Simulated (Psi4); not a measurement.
# UMP2/aug-cc-pVDZ run of CH4N (SMILES C[NH])

What is the energy difference between two shapes of CH4N at UMP2/aug-cc-pVDZ? 

Program for the calculation: Psi4 1.11.

6 further runs of the same task are left out: 3 that didn't finish, 3 set aside as unsound or not needed.

## 1. Starting point

CH4N has 6 atoms, charge 0, and is taken as a doublet. SMILES: `C[NH]`. The coordinates come from a PBE0-D4/def2-TZVP relaxation.

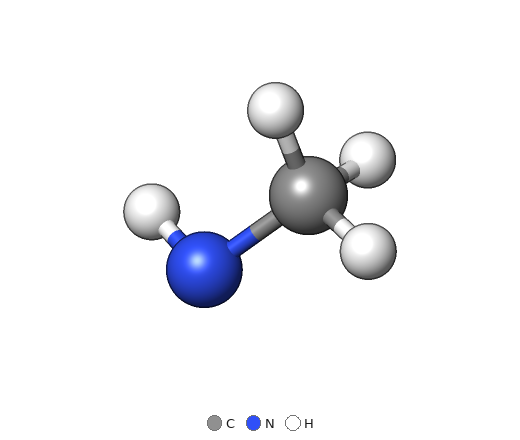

Viewed from a chosen angle; carbon grey, nitrogen blue, hydrogen white.

## 2. The energy at UMP2/aug-cc-pVDZ

Input file ch4n.xyz:

```xyz
6
CH4N
C     -0.068100    -0.273300    -0.237300
N     -0.284200     0.423100     0.992400
H     -0.267300     0.373500    -1.106000
H     -0.712900    -1.151300    -0.303700
H      0.978900    -0.597100    -0.342200
H      0.353600     1.225100     0.996700
```

Input file ch4n.py:

```python
import psi4

psi4.set_memory('1600 MB')
psi4.set_num_threads(1)
psi4.set_output_file('output.dat', False)

with open('ch4n.xyz') as f:
    atoms = ''.join(f.readlines()[2:])
m = psi4.geometry('0 2\n' + atoms + 'symmetry c1\nno_reorient\nno_com')

psi4.set_options(dict(reference='uhf', scf_type='direct', freeze_core=True, mp2_type='conv'))

E = psi4.energy('mp2/aug-cc-pVDZ', molecule=m)
print(f'mp2/aug-cc-pVDZ energy: {E:.10f} Eh')
```

Started as:

```sh
$ python ch4n.py
```

output.dat, shortened:

```text
[...]
  Running in c1 symmetry.
[...]
  Nuclear repulsion =   36.269361583998482
[...]
  Multiplicity = 2
[...]
  Nalpha       = 9
  Nbeta        = 8
[...]
    Number of basis functions: 82
[...]
   @DF-UHF iter   1:   -94.50045899285125   -7.00108e-01   4.51218e-03 DIIS/ADIIS
[...]
   @UHF iter  23:   -94.60979407378485   -1.40687e-12   4.58070e-09 DIIS
[...]
   @S^2 Observed:                7.618334311E-01
[...]
    Orbital Energies [Eh]
    ---------------------
    Alpha Occupied:
       1A    -15.593118     2A    -11.256703     3A     -1.205332
       4A     -0.894500     5A     -0.649186     6A     -0.623318
       7A     -0.566013     8A     -0.454955     9A     -0.446311
    Alpha Virtual:
      10A      0.034307    11A      0.051246    12A      0.057420
      13A      0.065816    14A      0.109215    15A      0.144005
      16A      0.151148    17A      0.170106    18A      0.179265
      19A      0.193992    20A      0.202135    21A      0.274761
      22A      0.275752    23A      0.307134    24A      0.333220
      25A      0.366052    26A      0.384281    27A      0.404205
[...]
  @UHF Final Energy:   -94.60979407378485
   => Energetics <=
    Nuclear Repulsion Energy =             36.2693615839984815
    One-Electron Energy =                -199.1045804269752466
    Two-Electron Energy =                  68.2254247691919034
    Total Energy =                        -94.6097940737848546
  UHF NO Occupations:
  HONO-2 :    7  A 1.9988573
  HONO-1 :    8  A 1.9969778
[...]
 Multipole Moments:
 ------------------------------------------------------------------------------------
     Multipole            Electronic (a.u.)      Nuclear  (a.u.)        Total (a.u.)
 ------------------------------------------------------------------------------------
 L = 1.  Multiply by 2.5417464519 to convert [e a0] to [Debye]
 Dipole X            :          4.3447213           -3.8658127            0.4789086
 Dipole Y            :         -2.0688763            2.2149480            0.1460717
 Dipole Z            :         -9.5879645            9.0098362           -0.5781282
 Magnitude           :                                                    0.7648023
[...]
	SCS-MP2 Total Energy (a.u.)        :   -94.90846100458583
	SOS-MP2 Total Energy (a.u.)        :   -94.88599660081151
	SCSN-MP2 Total Energy (a.u.)       :   -94.72840612571329
[...]
	SOS-PI-MP2 Total Energy (a.u.)     :   -94.93203035531594
[...]
	MP2 Total Energy (a.u.)            :   -94.90735605763004
[...]
```

On the terminal:

```text
mp2/aug-cc-pVDZ energy: -94.9073560576 Eh
```

Wall time 10 s (1 thread of AMD EPYC 7R43 (Zen 3), shared host); peak memory 0.38 GiB.

## 3. The distorted shape at the same level

Input file ch4n.xyz:

```xyz
6
CH4N
C     -0.122135    -0.264521    -0.140362
N     -0.309106     0.417725     1.035455
H     -0.342896     0.320689    -1.172023
H     -0.724870    -1.204821    -0.313682
H      1.015445    -0.670736    -0.330569
H      0.397657     1.248497     0.989150
```

Input file ch4n.py:

```python
import psi4

psi4.set_memory(1600000000)
psi4.set_num_threads(1)
psi4.core.set_output_file('psi4.out', False)

with open('ch4n.xyz') as f:
    atoms = ''.join(f.readlines()[2:])
geom = psi4.geometry('0 2\n' + atoms + 'symmetry c1\nno_reorient\nno_com')

psi4.set_options({
    'reference': 'uhf',
    'scf_type': 'direct',
    'freeze_core': True,
    'mp2_type': 'conv',
})

e_tot = psi4.energy("mp2/aug-cc-pVDZ")
print(f'total energy {e_tot:.8f} hartree = {e_tot * 27.211386:.5f} eV')
for k, v in sorted(psi4.core.scalar_variables().items()):
    print(f'{k:45s} {v:18.10f}')
```

Started as:

```sh
$ python ch4n.py
```

psi4.out, shortened:

```text
[...]
  Running in c1 symmetry.
[...]
  Nuclear repulsion =   35.815186620855336
[...]
  Multiplicity = 2
[...]
  Nalpha       = 9
  Nbeta        = 8
[...]
    Number of basis functions: 82
[...]
   @DF-UHF iter   1:   -94.45581093739484   -7.16167e-01   4.77796e-03 ADIIS/DIIS
[...]
   @UHF iter  24:   -94.58300820237208   -4.34852e-12   7.23069e-09 DIIS
[...]
   @S^2 Observed:                7.681687913E-01
[...]
  @UHF Final Energy:   -94.58300820237208
   => Energetics <=
    Nuclear Repulsion Energy =             35.8151866208553358
    One-Electron Energy =                -198.1680061268525321
    Two-Electron Energy =                  67.7698113036251044
    Total Energy =                        -94.5830082023720848
  UHF NO Occupations:
  HONO-2 :    7  A 1.9970342
  HONO-1 :    8  A 1.9964892
[...]
 Multipole Moments:
 ------------------------------------------------------------------------------------
     Multipole            Electronic (a.u.)      Nuclear  (a.u.)        Total (a.u.)
 ------------------------------------------------------------------------------------
 L = 1.  Multiply by 2.5417464519 to convert [e a0] to [Debye]
 Dipole X            :          5.2654849           -4.8210995            0.4443854
 Dipole Y            :         -1.8029993            1.9475102            0.1445109
 Dipole Z            :        -11.0863223           10.5425723           -0.5437500
 Magnitude           :                                                    0.7169559
[...]
	SCS-MP2 Total Energy (a.u.)        :   -94.88814876663578
	SOS-MP2 Total Energy (a.u.)        :   -94.86514367008057
	SCSN-MP2 Total Energy (a.u.)       :   -94.70447511218354
[...]
	SOS-PI-MP2 Total Energy (a.u.)     :   -94.91216624803198
[...]
	MP2 Total Energy (a.u.)            :   -94.88713638179476
[...]
```

The script printed:

```text
total energy -94.88713638 hartree = -2582.01049 eV
CURRENT CORRELATION ENERGY                         -0.3041281794
CURRENT ENERGY                                    -94.8871363818
CURRENT REFERENCE ENERGY                          -94.5830082024
DD SOLVATION ENERGY                                 0.0000000000
HF KINETIC ENERGY                                  94.1723246207
HF POTENTIAL ENERGY                              -188.7553328231
HF TOTAL ENERGY                                   -94.5830082024
HF VIRIAL RATIO                                     2.0043609795
MP2 CORRELATION ENERGY                             -0.3041281794
MP2 DOUBLES ENERGY                                 -0.3041281794
MP2 OPPOSITE-SPIN CORRELATION ENERGY               -0.2351128898
MP2 SAME-SPIN CORRELATION ENERGY                   -0.0690152897
MP2 SINGLES ENERGY                                  0.0000000000
MP2 TOTAL ENERGY                                  -94.8871363818
NUCLEAR REPULSION ENERGY                           35.8151866209
ONE-ELECTRON ENERGY                              -198.1680061269
PCM POLARIZATION ENERGY                             0.0000000000
PE ENERGY                                           0.0000000000
SCF ITERATION ENERGY                              -94.5830082024
SCF ITERATIONS                                     24.0000000000
SCF TOTAL ENERGY                                  -94.5830082024
SCS(N)-MP2 CORRELATION ENERGY                      -0.1214669098
SCS(N)-MP2 TOTAL ENERGY                           -94.7044751122
SCS-MP2 CORRELATION ENERGY                         -0.3051405643
SCS-MP2 TOTAL ENERGY                              -94.8881487666
SCS-MP2-VDW CORRELATION ENERGY                     -0.3354521437
SCS-MP2-VDW TOTAL ENERGY                          -94.9184603461
SOS-MP2 CORRELATION ENERGY                         -0.2821354677
SOS-MP2 TOTAL ENERGY                              -94.8651436701
SOS-PI-MP2 CORRELATION ENERGY                      -0.3291580457
SOS-PI-MP2 TOTAL ENERGY                           -94.9121662480
TWO-ELECTRON ENERGY                                67.7698113036
```

It took 16 s on 1 thread of AMD EPYC 7R43 (Zen 3), shared host; peak memory 0.39 GiB.

## 4. Results

Level: UMP2/aug-cc-pVDZ, 2 core orbitals frozen.

```
                                                                   quantity         value
                                                  first shape: total energy  -94.90736 Eh
    first shape: HOMO energy (Hartree–Fock orbitals) (highest over α and β)     -11.39 eV
     first shape: LUMO energy (Hartree–Fock orbitals) (lowest over α and β)       0.93 eV
                   first shape: correlation energy (2 core orbitals frozen)    -297.6 mEh
                             first shape: ⟨S²⟩ of the reference determinant         0.762
                                              distorted shape: total energy  -94.88714 Eh
distorted shape: HOMO energy (Hartree–Fock orbitals) (highest over α and β)     -11.24 eV
 distorted shape: LUMO energy (Hartree–Fock orbitals) (lowest over α and β)       0.92 eV
               distorted shape: correlation energy (2 core orbitals frozen)    -304.1 mEh
                         distorted shape: ⟨S²⟩ of the reference determinant         0.768
                                     energy change with the atoms displaced      0.550 eV
```

What this shows: With the atoms displaced the energy rises by 0.55 eV (12.7 kcal/mol). The first shape isn't relaxed at this level, so the change isn't measured from a minimum.
